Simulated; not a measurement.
## ZrNH6O3F: nudged elastic band (part 2 of 2)

The same run, continued: ZrNH6O3F; RKS B3LYP/def2-SVP. It belongs to a series of runs on one base structure; here: band between the two ends.

Geometry of the input (Å):
```
Zr 0.0147  0.0058  0.2926
F  -0.2017  -0.2353  2.2198
O  1.8216  -0.3143  -0.4614
H  2.1649  -0.9928  -1.0519
O  -1.0088  1.4795  -0.5517
H  -1.7389  1.4923  -1.1790
O  -0.9457  -1.5498  -0.3624
H  -1.4423  -2.3465  -0.5543
N  1.2367  1.9652  1.1581
H  2.2043  1.9350  0.8313
H  0.8110  2.8235  0.8033
H  1.2494  2.0174  2.1783
```

### Output, continued
```
NEB iter  49: max|band force component| = 9.877e-2 eV/Å  barrier→ = 0.0218 eV  barrier← = 0.0196 eV  CI = image 1  Δτ_max = 0.0839 Å  (208 SCF iters)
NEB iter  50: max|band force component| = 8.245e-2 eV/Å  barrier→ = 0.0163 eV  barrier← = 0.0142 eV  CI = image 1  Δτ_max = 0.0804 Å  (212 SCF iters)
NEB iter  51: max|band force component| = 5.463e0 eV/Å  barrier→ = 0.0101 eV  barrier← = 0.0079 eV  CI = image 7  Δτ_max = 0.0407 Å  (219 SCF iters)
NEB iter  52: max|band force component| = 2.600e-1 eV/Å  barrier→ = 0.0232 eV  barrier← = 0.0210 eV  CI = image 1  Δτ_max = 0.0812 Å  (223 SCF iters)
NEB iter  53: max|band force component| = 8.105e-2 eV/Å  barrier→ = 0.0063 eV  barrier← = 0.0041 eV  CI = image 1  Δτ_max = 0.1343 Å  (216 SCF iters)
the calculation of the forces begins
reference -11727.03415256 eV, -430.9605562372 hartree; 29, 29 occupied and 102, 102 virtual orbitals, 1400 factors
1400 factors; integrals over basis functions are off by at most 5.5e-4 eV
mean field evaluation 2848: about -11727.0317 eV, gradient 1.4e-3 eV
mean field -11727.03165826 eV, -430.9604645734 hartree, gradient 9.5e-6 eV, S^2 0.000000; 1 other end points of the search recorded, 0 dependent functions left out
the calculation of the forces begins
reference -11727.03203056 eV, -430.9604782551 hartree; 29, 29 occupied and 102, 102 virtual orbitals, 1400 factors
NEB iter  54: max|band force component| = 4.040e-2 eV/Å  barrier→ = 0.0047 eV  barrier← = 0.0025 eV  CI = image 1  Δτ_max = 0.0000 Å  (418 SCF iters)
```

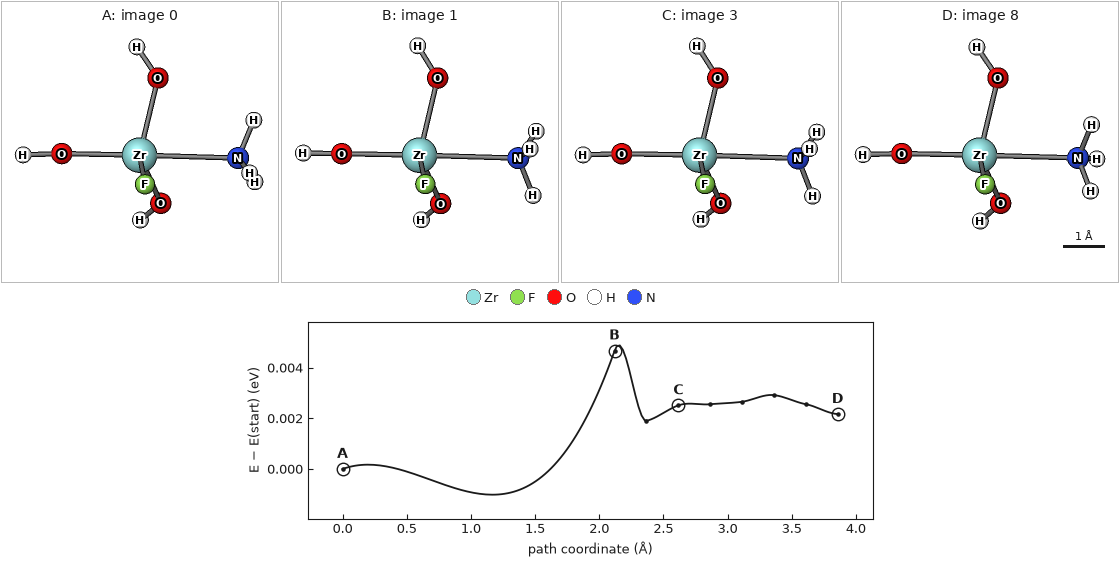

Figure 1. Images of the last band (counted from 0; ball-and-stick, seen at a tilt) above the energy along the path; the line is a cubic interpolation that uses the forces. The highest image is number 1, 0.005 eV above the start and 0.003 eV above the end (the climbing image); the end lies 0.002 eV above the start. The path is 3.86 Å long. The band converged in 54 iterations.

```
Total energy: -11727.03203056 eV, -430.9604782551 hartree
Atom 0 at    -0.014062     0.014072     0.301890 Å, force    -0.000852     0.001284     0.011965 eV/Å
Atom 1 at    -0.449189    -0.049999     2.205283 Å, force     0.006458     0.001953    -0.003845 eV/Å
Atom 2 at     1.844788    -0.441202    -0.210932 Å, force     0.002668     0.018375     0.006094 eV/Å
Atom 3 at     2.240884    -1.150195    -0.726809 Å, force    -0.008301    -0.010378    -0.000446 eV/Å
Atom 4 at    -0.869452     1.444257    -0.765855 Å, force     0.013830     0.017683     0.008852 eV/Å
Atom 5 at    -1.549014     1.480207    -1.445436 Å, force    -0.006772    -0.016394    -0.005973 eV/Å
Atom 6 at    -0.970070    -1.551590    -0.331221 Å, force     0.018838     0.023643    -0.040146 eV/Å
Atom 7 at    -1.450111    -2.324690    -0.628855 Å, force    -0.018479    -0.022646     0.024422 eV/Å
Atom 8 at     1.202737     1.990987     1.143999 Å, force     0.008036     0.006602     0.000839 eV/Å
Atom 9 at     1.355460     2.655827     0.382698 Å, force    -0.012570    -0.011101     0.023164 eV/Å
Atom 10 at     0.702910     2.482903     1.887704 Å, force     0.006036    -0.007409    -0.021126 eV/Å
Atom 11 at     2.120317     1.729223     1.510033 Å, force    -0.008892    -0.001611    -0.003800 eV/Å
Dipole moment:     0.249392     0.288100    -0.328235 e Å
this run last wrote the band of iteration 54 to [file]
```

### The last band as extended XYZ (Å, eV, eV/Å)
```
12
Properties=species:S:1:pos:R:3:forces:R:3 image=0 energy=-11727.03634
Zr    0.0147    0.0058    0.2926   -0.0116  -0.0205  -0.0026
F    -0.2017   -0.2353    2.2198    0.0000  -0.0005  -0.0078
O     1.8216   -0.3143   -0.4614    0.0013   0.0017  -0.0014
H     2.1649   -0.9928   -1.0519   -0.0039   0.0009   0.0043
O    -1.0088    1.4795   -0.5517    0.0020   0.0012  -0.0010
H    -1.7389    1.4923   -1.1790    0.0019  -0.0037   0.0045
O    -0.9457   -1.5498   -0.3624    0.0003   0.0040   0.0027
H    -1.4423   -2.3465   -0.5543    0.0014   0.0022  -0.0020
N     1.2367    1.9652    1.1581    0.0141   0.0232   0.0118
H     2.2043    1.9350    0.8313    0.0007  -0.0033  -0.0028
H     0.8110    2.8235    0.8033   -0.0040  -0.0016  -0.0035
H     1.2494    2.0174    2.1783   -0.0023  -0.0037  -0.0023
12
Properties=species:S:1:pos:R:3:forces:R:3 image=1 energy=-11727.03166
Zr   -0.0141    0.0141    0.3019   -0.0009   0.0013   0.0120
F    -0.4492   -0.0500    2.2053    0.0065   0.0020  -0.0038
O     1.8448   -0.4412   -0.2109    0.0027   0.0184   0.0061
H     2.2409   -1.1502   -0.7268   -0.0083  -0.0104  -0.0004
O    -0.8695    1.4443   -0.7659    0.0138   0.0177   0.0089
H    -1.5490    1.4802   -1.4454   -0.0068  -0.0164  -0.0060
O    -0.9701   -1.5516   -0.3312    0.0188   0.0236  -0.0401
H    -1.4501   -2.3247   -0.6289   -0.0185  -0.0226   0.0244
N     1.2027    1.9910    1.1440    0.0080   0.0066   0.0008
H     1.3555    2.6558    0.3827   -0.0126  -0.0111   0.0232
H     0.7029    2.4829    1.8877    0.0060  -0.0074  -0.0211
H     2.1203    1.7292    1.5100   -0.0089  -0.0016  -0.0038
12
Properties=species:S:1:pos:R:3:forces:R:3 image=2 energy=-11727.03444
Zr   -0.0089    0.0243    0.2808   -0.0007  -0.0156  -0.0086
F    -0.4796   -0.0430    2.1761    0.0035  -0.0019   0.0003
O     1.8589   -0.4320   -0.2062   -0.0022  -0.0048   0.0041
H     2.2295   -1.1675   -0.7050   -0.0010   0.0035   0.0011
O    -0.8416    1.4598   -0.7997    0.0042   0.0108   0.0015
H    -1.5113    1.4703   -1.4906   -0.0022  -0.0058  -0.0026
O    -0.9581   -1.5430   -0.3646   -0.0061   0.0039   0.0105
H    -1.4745   -2.3309   -0.5406    0.0101   0.0093  -0.0032
N     1.1989    1.9906    1.1539   -0.0147  -0.0290  -0.0142
H     1.2512    2.7101    0.4304    0.0013   0.0084   0.0172
H     0.7464    2.4006    1.9729    0.0078   0.0142  -0.0039
H     2.1543    1.7405    1.4151    0.0001   0.0070  -0.0021
12
Properties=species:S:1:pos:R:3:forces:R:3 image=3 energy=-11727.03383
Zr   -0.0088    0.0213    0.2844   -0.0087  -0.0012  -0.0039
F    -0.4470   -0.0536    2.1870    0.0047   0.0017   0.0039
O     1.8499   -0.4336   -0.2306    0.0027   0.0075   0.0022
H     2.2300   -1.1471   -0.7529   -0.0022  -0.0052   0.0020
O    -0.8585    1.4585   -0.7792    0.0021   0.0114   0.0025
H    -1.5382    1.4820   -1.4597   -0.0031  -0.0104  -0.0037
O    -0.9699   -1.5424   -0.3486    0.0045   0.0028  -0.0126
H    -1.4720   -2.3317   -0.5549   -0.0039  -0.0014   0.0050
N     1.2033    1.9857    1.1517   -0.0019  -0.0091   0.0026
H     1.3793    2.6563    0.4012   -0.0024  -0.0056   0.0056
H     0.6883    2.4738    1.8871    0.0106  -0.0032  -0.0050
H     2.1088    1.7107    1.5373   -0.0024   0.0127   0.0014
12
Properties=species:S:1:pos:R:3:forces:R:3 image=4 energy=-11727.03378
Zr   -0.0046    0.0210    0.2846    0.0018  -0.0022   0.0034
F    -0.3997   -0.0835    2.1951   -0.0019  -0.0006   0.0009
O     1.8453   -0.4182   -0.2741   -0.0022  -0.0017   0.0014
H     2.2129   -1.1444   -0.7880    0.0009   0.0018  -0.0013
O    -0.8842    1.4700   -0.7402    0.0027   0.0038   0.0002
H    -1.5694    1.4779   -1.4159   -0.0011  -0.0022   0.0001
O    -0.9715   -1.5366   -0.3553    0.0018   0.0011  -0.0075
H    -1.4781   -2.3227   -0.5633   -0.0015  -0.0006   0.0051
N     1.2118    1.9801    1.1519   -0.0003   0.0023  -0.0027
H     1.4979    2.5890    0.3830    0.0002   0.0012  -0.0023
H     0.6465    2.5420    1.7911   -0.0031  -0.0001   0.0018
H     2.0584    1.7052    1.6536    0.0027  -0.0028   0.0009
12
Properties=species:S:1:pos:R:3:forces:R:3 image=5 energy=-11727.03368
Zr    0.0018    0.0196    0.2777   -0.0010  -0.0005   0.0041
F    -0.3863   -0.0986    2.1892    0.0007   0.0001  -0.0030
O     1.8503   -0.4060   -0.2940    0.0000  -0.0054  -0.0007
H     2.2238   -1.1300   -0.8067   -0.0009   0.0046   0.0014
O    -0.8900    1.4697   -0.7353   -0.0026  -0.0019  -0.0004
H    -1.5758    1.4703   -1.4107    0.0034   0.0005   0.0019
O    -0.9628   -1.5400   -0.3623   -0.0041  -0.0010   0.0017
H    -1.4779   -2.3280   -0.5404    0.0034   0.0015  -0.0024
N     1.2054    1.9803    1.1562    0.0135  -0.0032  -0.0088
H     1.6131    2.5208    0.3911    0.0015  -0.0001  -0.0033
H     0.5935    2.6095    1.6788   -0.0109   0.0061   0.0098
H     1.9701    1.7123    1.7789   -0.0029  -0.0009  -0.0004
12
Properties=species:S:1:pos:R:3:forces:R:3 image=6 energy=-11727.03342
Zr    0.0049    0.0178    0.2750    0.0063   0.0030  -0.0174
F    -0.3589   -0.1290    2.1881   -0.0018   0.0022   0.0158
O     1.8489   -0.3917   -0.3248   -0.0075  -0.0034   0.0019
H     2.2172   -1.1243   -0.8291    0.0022   0.0018  -0.0039
O    -0.9076    1.4793   -0.7039    0.0029  -0.0050   0.0117
H    -1.6130    1.4821   -1.3586   -0.0004   0.0010  -0.0089
O    -0.9614   -1.5372   -0.3739   -0.0032   0.0005   0.0087
H    -1.4792   -2.3247   -0.5461    0.0026  -0.0013  -0.0067
N     1.2130    1.9750    1.1553    0.0236   0.0219  -0.0034
H     1.7275    2.4392    0.4040   -0.0076  -0.0090   0.0034
H     0.5805    2.6680    1.5601   -0.0038  -0.0061   0.0031
H     1.8932    1.7254    1.8763   -0.0133  -0.0056  -0.0043
12
Properties=species:S:1:pos:R:3:forces:R:3 image=7 energy=-11727.03378
Zr    0.0022    0.0180    0.2789   -0.0046  -0.0106   0.0089
F    -0.3229   -0.1391    2.1996   -0.0003  -0.0016  -0.0038
O     1.8315   -0.3841   -0.3661    0.0051   0.0040   0.0015
H     2.1997   -1.1005   -0.8927   -0.0017  -0.0023  -0.0015
O    -0.9331    1.4816   -0.6717    0.0021   0.0086   0.0005
H    -1.6190    1.4993   -1.3464   -0.0023  -0.0019  -0.0015
O    -0.9713   -1.5371   -0.3586    0.0022  -0.0005   0.0061
H    -1.4813   -2.3299   -0.5298   -0.0010   0.0010  -0.0046
N     1.2247    1.9684    1.1583   -0.0087   0.0043  -0.0013
H     1.8402    2.3538    0.4400    0.0085   0.0044  -0.0065
H     0.5881    2.7141    1.4461   -0.0017  -0.0006  -0.0009
H     1.8064    1.7352    1.9651    0.0023  -0.0050   0.0031
12
Properties=species:S:1:pos:R:3:forces:R:3 image=8 energy=-11727.03417
Zr    0.0064    0.0130    0.2864   -0.0075  -0.0113   0.0168
F    -0.2933   -0.1656    2.2093    0.0027   0.0010  -0.0115
O     1.8319   -0.3688   -0.3837    0.0056  -0.0020  -0.0060
H     2.1978   -1.0833   -0.9149   -0.0061   0.0071   0.0062
O    -0.9522    1.4815   -0.6361   -0.0135   0.0015  -0.0187
H    -1.6418    1.4877   -1.3081    0.0117   0.0004   0.0138
O    -0.9630   -1.5405   -0.3606   -0.0069  -0.0072  -0.0030
H    -1.4727   -2.3285   -0.5543    0.0085   0.0114   0.0030
N     1.2234    1.9717    1.1558    0.0071   0.0167  -0.0047
H     1.9293    2.2696    0.4793   -0.0068  -0.0029   0.0119
H     0.5952    2.7626    1.3125    0.0065  -0.0153  -0.0049
H     1.7042    1.7803    2.0369   -0.0013   0.0006  -0.0029
```

### Key numbers

```tsv
quantity	value
outcome	converged
highest image above the start	0.005 eV
highest image above the end	0.003 eV
hardware	4 threads of Arm Neoverse V1, 24 GiB of memory available, shared host
wall time	17 min (CPU time 64 min)
peak memory	0.41 GiB
```

### Remarks

Whether the highest image is a saddle point, and of what order, was not checked.
